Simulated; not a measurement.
## Run report: CH8OSSi, nudged elastic band (part 2 of 2)

Continued. System: CH8OSSi. Method: RKS LDA/def2-SVP. It belongs to a series of runs on one base structure; here: band between the two ends.

Geometry of the input (Å):
```
Si -0.5195  0.9286  0.8191
O  -0.2098  0.0480  -0.5836
C  -1.0230  -1.0414  -0.9128
H  -1.9717  1.3428  0.7548
H  0.3727  2.1301  0.7894
H  -0.3071  0.0955  2.0547
H  1.6050  -0.2740  -0.2834
S  2.7587  -0.1927  0.4777
H  -2.1063  -0.7654  -0.9139
H  -0.7610  -1.3972  -1.9327
H  -0.8901  -1.8982  -0.2071
H  3.0522  1.0239  -0.0622
```

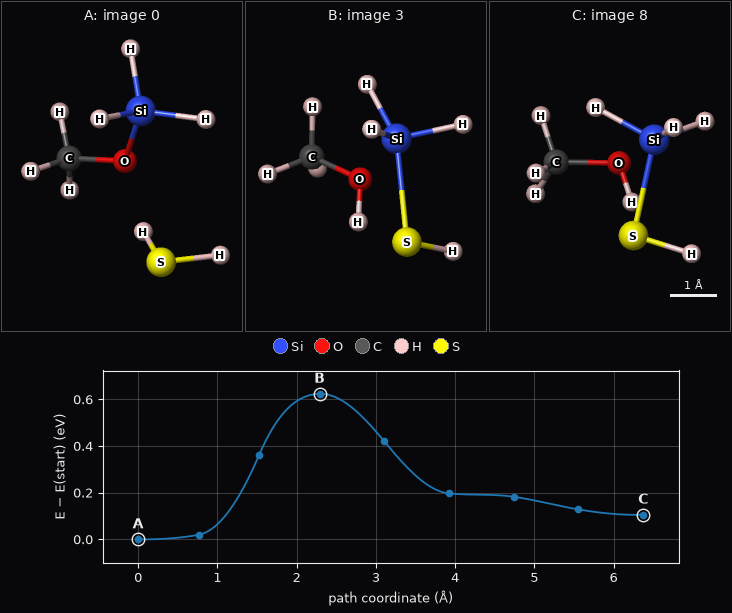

Images of the last band (counted from 0; ball-and-stick, seen at a tilt) above the energy along the path; the line is a cubic interpolation that uses the forces. The highest image is number 3, 0.624 eV above the start and 0.519 eV above the end (the climbing image); the end lies 0.106 eV above the start. The path is 6.37 Å long. The band converged in 24 iterations.

```
Total energy: -21823.31236016 eV, -801.9919368633 hartree
Atom 0 at     0.014991     0.932305     0.996684 Å, force     0.002506    -0.002226    -0.007758 eV/Å
Atom 1 at     0.095037    -0.280776    -0.614217 Å, force     0.033671    -0.027142     0.006633 eV/Å
Atom 2 at    -0.958911    -1.086528    -1.079736 Å, force    -0.024762    -0.000139    -0.008456 eV/Å
Atom 3 at    -1.476466     0.815605     0.644052 Å, force    -0.016005     0.003532     0.006018 eV/Å
Atom 4 at     0.305286     2.387443     0.733260 Å, force    -0.000242    -0.011062    -0.002739 eV/Å
Atom 5 at    -0.050975     0.617661     2.476865 Å, force     0.001640     0.005091    -0.003304 eV/Å
Atom 6 at     1.007281    -0.696588    -0.401700 Å, force    -0.014571     0.027664     0.001592 eV/Å
Atom 7 at     2.230866     0.192568     0.942479 Å, force     0.006378    -0.005485    -0.000033 eV/Å
Atom 8 at    -1.900711    -0.589750    -0.750267 Å, force     0.002054    -0.000541     0.001038 eV/Å
Atom 9 at    -0.948671    -1.150874    -2.188957 Å, force     0.004703     0.005657     0.005160 eV/Å
Atom 10 at    -0.925914    -2.107742    -0.640432 Å, force     0.004586     0.002773    -0.000188 eV/Å
Atom 11 at     2.608089     0.966678    -0.118031 Å, force     0.000043     0.001880     0.002036 eV/Å
Dipole moment:    -0.243611    -0.368809    -0.575449 e Å
this run last wrote the band of iteration 24 to [file]
```

The last band as extended XYZ (Å, eV, eV/Å):
```
12
Properties=species:S:1:pos:R:3:forces:R:3 image=0 energy=-21823.93664
Si   -0.5195    0.9286    0.8191    0.0099  -0.0045  -0.0275
O    -0.2098    0.0480   -0.5836   -0.0020   0.0154   0.0246
C    -1.0230   -1.0414   -0.9128   -0.0041  -0.0152  -0.0160
H    -1.9717    1.3428    0.7548    0.0086   0.0043   0.0060
H     0.3727    2.1301    0.7894   -0.0020  -0.0032  -0.0020
H    -0.3071    0.0955    2.0547   -0.0007  -0.0033   0.0104
H     1.6050   -0.2740   -0.2834    0.0042   0.0063   0.0198
S     2.7587   -0.1927    0.4777   -0.0210   0.0056  -0.0181
H    -2.1063   -0.7654   -0.9139    0.0065  -0.0078  -0.0054
H    -0.7610   -1.3972   -1.9327   -0.0042   0.0053   0.0024
H    -0.8901   -1.8982   -0.2071   -0.0004   0.0013   0.0031
H     3.0522    1.0239   -0.0622    0.0053  -0.0041   0.0028
12
Properties=species:S:1:pos:R:3:forces:R:3 image=1 energy=-21823.91677
Si   -0.4397    0.9046    0.8282   -0.0246   0.0019   0.0010
O    -0.1185   -0.1389   -0.4561   -0.0181   0.0107  -0.0026
C    -1.0511   -1.0460   -0.9665   -0.0035   0.0010   0.0038
H    -1.9238    1.1737    0.7228   -0.0233   0.0221   0.0055
H     0.3277    2.1749    0.6202    0.0004  -0.0111  -0.0008
H    -0.1489    0.3079    2.1778   -0.0126  -0.0188  -0.0140
H     1.6358   -0.4373   -0.0731    0.0292   0.0119   0.0046
S     2.7384   -0.0466    0.6694    0.0376  -0.0106  -0.0092
H    -2.0995   -0.6922   -0.8145   -0.0109  -0.0077  -0.0063
H    -0.8877   -1.1694   -2.0600    0.0018  -0.0064   0.0052
H    -0.9571   -2.0511   -0.4906   -0.0003   0.0043   0.0113
H     2.9243    1.0204   -0.1579    0.0244   0.0028   0.0015
12
Properties=species:S:1:pos:R:3:forces:R:3 image=2 energy=-21823.57402
Si   -0.2056    0.8901    0.8694   -0.2561  -0.1028  -0.1761
O     0.0089   -0.2453   -0.4604   -0.1290   0.0474   0.1765
C    -1.0005   -1.0521   -1.0108   -0.0056   0.0836   0.0847
H    -1.6996    0.9506    0.6640   -0.2733   0.1559   0.0305
H     0.3209    2.2780    0.6237    0.0227  -0.1160  -0.0974
H    -0.0425    0.4983    2.3167   -0.0065  -0.1620  -0.1523
H     1.3761   -0.5313   -0.1293    0.4390   0.1660   0.2856
S     2.4000    0.0412    0.7751    0.2115  -0.1523  -0.1574
H    -1.9970   -0.6285   -0.7573   -0.1175  -0.0335  -0.0210
H    -0.9038   -1.0985   -2.1192    0.0483   0.0775   0.0599
H    -0.9418   -2.0911   -0.6113   -0.0247   0.0174   0.0099
H     2.6849    0.9884   -0.1606    0.0912   0.0188  -0.0431
12
Properties=species:S:1:pos:R:3:forces:R:3 image=3 energy=-21823.31233
Si    0.0150    0.9323    0.9967    0.0025  -0.0022  -0.0078
O     0.0950   -0.2808   -0.6142    0.0337  -0.0271   0.0066
C    -0.9589   -1.0865   -1.0797   -0.0248  -0.0001  -0.0085
H    -1.4765    0.8156    0.6441   -0.0160   0.0035   0.0060
H     0.3053    2.3874    0.7333   -0.0002  -0.0111  -0.0027
H    -0.0510    0.6177    2.4769    0.0016   0.0051  -0.0033
H     1.0073   -0.6966   -0.4017   -0.0146   0.0277   0.0016
S     2.2309    0.1926    0.9425    0.0064  -0.0055   0.0000
H    -1.9007   -0.5897   -0.7503    0.0021  -0.0005   0.0010
H    -0.9487   -1.1509   -2.1890    0.0047   0.0057   0.0052
H    -0.9259   -2.1077   -0.6404    0.0046   0.0028  -0.0002
H     2.6081    0.9667   -0.1180    0.0000   0.0019   0.0020
12
Properties=species:S:1:pos:R:3:forces:R:3 image=4 energy=-21823.51610
Si    0.0888    1.0244    1.2102    0.0471   0.0361   0.1174
O     0.1862   -0.2565   -0.9932    0.0663   0.0016  -0.1963
C    -0.9253   -1.0726   -1.1857    0.0206   0.0168  -0.0465
H    -1.2608    0.5242    0.7348    0.1345  -0.1457   0.0484
H     0.2427    2.4496    0.7661   -0.0265   0.0353   0.0050
H    -0.0273    0.9236    2.7079    0.0042   0.1813   0.1236
H     0.9189   -0.7194   -0.5109   -0.0702  -0.0110  -0.0656
S     2.1151    0.1597    1.0612   -0.0849  -0.0087   0.0574
H    -1.8335   -0.5760   -0.7535    0.0418   0.0080  -0.0053
H    -1.1054   -1.2366   -2.2710   -0.0900  -0.0577  -0.0478
H    -0.8433   -2.0676   -0.6891    0.0394   0.0206  -0.0162
H     2.4438    0.8471   -0.0770   -0.0824  -0.0766   0.0258
12
Properties=species:S:1:pos:R:3:forces:R:3 image=5 energy=-21823.73929
Si    0.1294    1.0895    1.3753    0.0071   0.0130   0.0188
O     0.2364   -0.2925   -1.2083   -0.0113  -0.0288  -0.0124
C    -0.9156   -1.0735   -1.2935    0.0388   0.0446   0.0214
H    -1.0539    0.2504    0.9760    0.0142  -0.0236   0.0199
H     0.1535    2.3885    0.6259   -0.0059  -0.0040  -0.0161
H     0.0135    1.3516    2.8520   -0.0027   0.0462   0.0161
H     0.8311   -0.6619   -0.5131   -0.0098   0.0009  -0.0065
S     2.0585    0.1106    1.1730    0.0015  -0.0038   0.0104
H    -1.7649   -0.6288   -0.7093   -0.0043  -0.0207  -0.0008
H    -1.2434   -1.1533   -2.3539   -0.0190   0.0117  -0.0103
H    -0.7733   -2.1107   -0.9090    0.0019  -0.0206  -0.0439
H     2.3287    0.7302   -0.0151   -0.0104  -0.0150   0.0034
12
Properties=species:S:1:pos:R:3:forces:R:3 image=6 energy=-21823.75367
Si    0.1234    0.9986    1.3579    0.0058  -0.0014   0.0037
O     0.0986   -0.0964   -1.1936   -0.0228   0.0084  -0.0112
C    -0.9416   -1.0210   -1.2832    0.0160   0.0176  -0.0012
H    -1.0517    0.0793    1.1785    0.0011  -0.0077   0.0094
H     0.1004    2.1937    0.4543   -0.0031  -0.0146  -0.0083
H     0.0953    1.4760    2.7887    0.0018   0.0106  -0.0056
H     0.8639   -0.5110   -0.7263    0.0026   0.0086  -0.0046
S     2.0080   -0.0819    1.1301   -0.0086  -0.0271  -0.0100
H    -1.8950   -0.5545   -0.9365   -0.0155  -0.0039  -0.0076
H    -1.1043   -1.3678   -2.3325    0.0080  -0.0084   0.0018
H    -0.7808   -1.9280   -0.6531    0.0010   0.0037   0.0168
H     2.4837    0.8128    0.2158    0.0139   0.0143   0.0167
12
Properties=species:S:1:pos:R:3:forces:R:3 image=7 energy=-21823.80808
Si    0.1389    0.9818    1.3388    0.0041  -0.0051  -0.0046
O    -0.0891    0.0526   -1.2712   -0.0117   0.0127  -0.0078
C    -0.9622   -1.0309   -1.2729   -0.0003  -0.0012   0.0011
H    -1.0509    0.0707    1.2620   -0.0017  -0.0005   0.0066
H     0.0965    2.1588    0.4126   -0.0015  -0.0029  -0.0020
H     0.2318    1.4954    2.7551    0.0119   0.0014  -0.0002
H     0.7915   -0.2599   -0.9448   -0.0072   0.0198  -0.0149
S     1.8997   -0.2537    0.9747   -0.0126  -0.0118  -0.0121
H    -2.0029   -0.6544   -1.1496   -0.0091  -0.0089  -0.0132
H    -0.9330   -1.6134   -2.2273    0.0108  -0.0165   0.0059
H    -0.7763   -1.7501   -0.4347    0.0027   0.0123   0.0143
H     2.6561    0.8031    0.5572    0.0146   0.0007   0.0270
12
Properties=species:S:1:pos:R:3:forces:R:3 image=8 energy=-21823.83089
Si    0.1503    1.0051    1.3177   -0.0030   0.0233  -0.0004
O    -0.3010    0.1728   -1.3463   -0.0152  -0.0049  -0.0126
C    -0.9431   -1.0592   -1.2523    0.0141   0.0159  -0.0040
H    -1.1001    0.1782    1.2968    0.0070  -0.0001   0.0028
H     0.1067    2.2205    0.4389   -0.0056  -0.0057   0.0061
H     0.4016    1.4565    2.7367    0.0008  -0.0066  -0.0160
H     0.6554    0.0206   -1.1494   -0.0059  -0.0110   0.0215
S     1.7573   -0.3550    0.7790    0.0192  -0.0060   0.0065
H    -2.0414   -0.8870   -1.2807    0.0067  -0.0048   0.0015
H    -0.6938   -1.7550   -2.0921   -0.0025   0.0069   0.0053
H    -0.7216   -1.5998   -0.2932   -0.0016   0.0001  -0.0076
H     2.7296    0.6021    0.8448   -0.0141  -0.0070  -0.0031
```

Key numbers:

| quantity | value |
| --- | --- |
| outcome | converged |
| highest image above the start | 0.624 eV |
| highest image above the end | 0.519 eV |
| wall time | 72 s (CPU time 2.3 min) |
| peak memory | 0.16 GiB |

Notes:

Whether the highest image is a saddle point, and of what order, was not checked.

Hardware: 2 threads of AMD EPYC 9R45 (Zen 5). The host was shared with other jobs. The program was a development build.
